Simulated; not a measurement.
A series of calculations on AlNH₆O

**1. Relaxation**

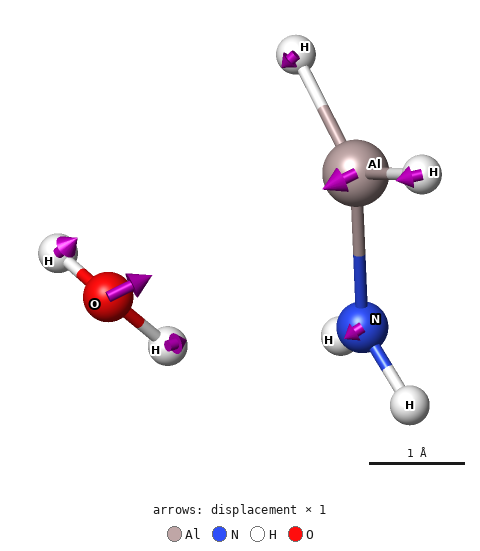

This is a relaxation of AlNH₆O. The starting structure is drawn; purple arrows show the displacements, at their true length. The two geometries are superimposed by the best rigid fit.

A ball-and-stick model, seen at a tilt.

The run was meant to prepare an end point of a later path (reaction) calculation, from a guessed geometry; whether the relaxed structure still is that end point isn't judged here.

Method: RKS PBE0-D4/cc-pVDZ. (no spin polarisation; force threshold 0.03 eV/Å; at most 50 steps)

Q: Describe the change and its energy.

A: The largest move after the best rigid fit is that of the O atom, 0.52 Å. Largest moves by element: O 0.52 Å, Al 0.40 Å, H 0.33 Å, N 0.23 Å. Some distances before and after: Al–O 2.964 → 2.045 Å, Al–H 2.689 → 2.143 Å, H–O 0.991 → 1.011 Å, Al–H 1.588 → 1.603 Å. New bonds form, among them: Al–O (2.96 → 2.05 Å). Among the angles between lasting bonds that change: H–O–H 101.6° → 107.4°, Al–N–H 124.1° → 118.8°, H–Al–H 127.3° → 123.6°. Over 8 accepted moves (9 points after the start) the energy falls by 0.593 eV. Largest force component: 1.4 eV/Å at the start, 0.013 eV/Å at the end. The line search rejected the trial step at point 8 of the run, counted from 0.

Limits of the set-up: the start holds two separate molecules, 2.3 Å apart at their closest, whose relative position is a soft coordinate.

**2. Relaxation**

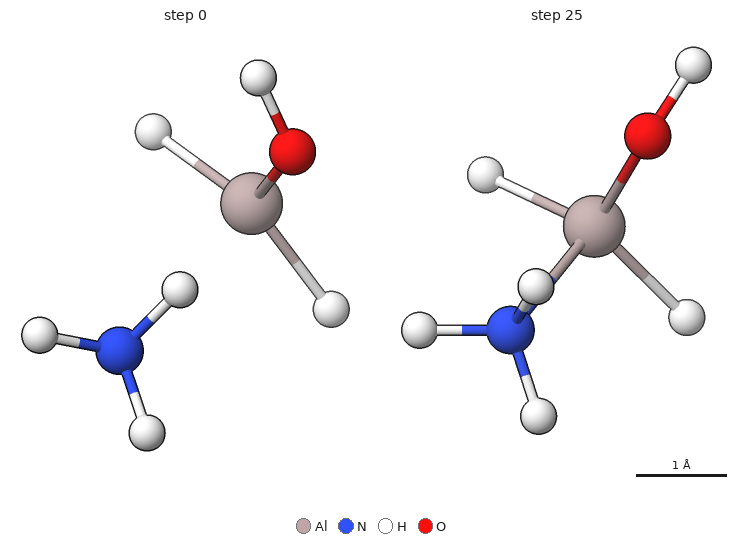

The structure of AlNH$_{6}$O before (left) and after (right) a relaxation, at one scale.

A ball-and-stick model, seen from a free direction.

The run was meant to prepare an end point of a later path (reaction) calculation, from a guessed geometry; whether the relaxed structure still is that end point isn't judged here.

Theory: RKS PBE0-D4/cc-pVDZ. Set-up: no spin polarisation; force threshold 0.03 eV/Å; at most 50 steps.

### Summarise the run.

After 18 accepted moves (25 points after the start) the energy has fallen by 85.4 kJ/mol. The largest force component goes from 0.77 to 0.019 eV/Å. The line search rejected the trial steps at points 6, 10, 14, 15, 17, 20, 24 of the run, counted from 0. The forces were under the threshold at step 16 (counted from 0), but the run went on from there. The largest moves after the best rigid fit, 0.78 Å, are those of H atoms. Largest moves by element: H 0.78 Å, Al 0.64 Å, N 0.40 Å, O 0.33 Å. Near-neighbour distances that change, for instance: Al–N 3.100 → 2.069 Å, Al–H 1.586 → 1.610 Å, H–N 1.041 → 1.025 Å, Al–O 1.769 → 1.774 Å. New bonds form, among them: Al–N (3.10 → 2.07 Å). Bond angles that change, for instance: H–Al–H 126.0° → 119.1°, Al–O–H 117.8° → 122.0°, H–Al–O 114.7° → 117.5°. Among other motions, groups turn about Al–O by about 80°.

Limits of the set-up: the start holds two separate molecules, 2.2 Å apart at their closest, whose relative position is a soft coordinate.

**3. Path**

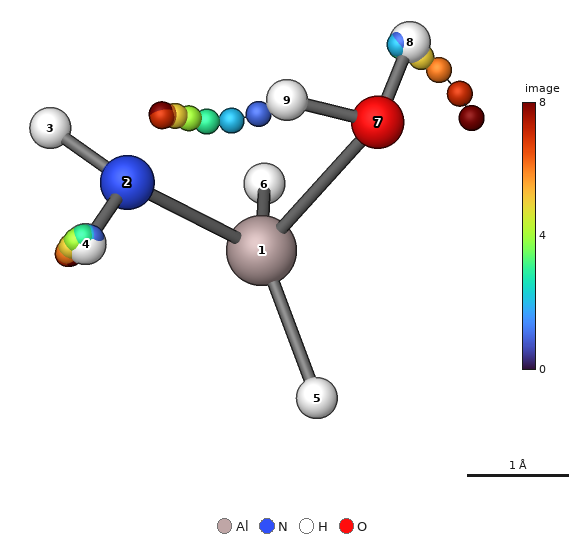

A search for the minimum-energy path of AlNH6O by the nudged elastic band. Images are numbered from 0 (start) to 8 (end). The start is drawn whole; smaller spheres mark the moving atoms (H) in the later images, joined by lines and coloured by the number of the image. Style: ball-and-stick. Shown from a free direction.

Level of theory: RKS PBE0-D4/cc-pVDZ. Settings: 7 movable images; climbing image; force threshold 0.05 eV/Å; iteration limit 60; starting path through a guess of the saddle point.

Q: Describe the path and its energy.

A: A hydrogen atom shifts from one atom to another. Breaking: O7–H9 (1.01 → 1.13 at the top → 2.31 Å). Forming: N2–H9 (1.82 → 1.44 at the top → 1.03 Å). Forward barrier 0.9 kcal/mol, backward barrier 18.1 kcal/mol, with image 1 at the top; the reaction energy is −17.2 kcal/mol. The band is converged. At the top, the vibrational analysis gives one imaginary mode (660i cm⁻¹), as a transition state must have.

The run took 4.3 min on 1 thread of Arm Neoverse V1, with other jobs on the host, peak memory 0.14 GiB.
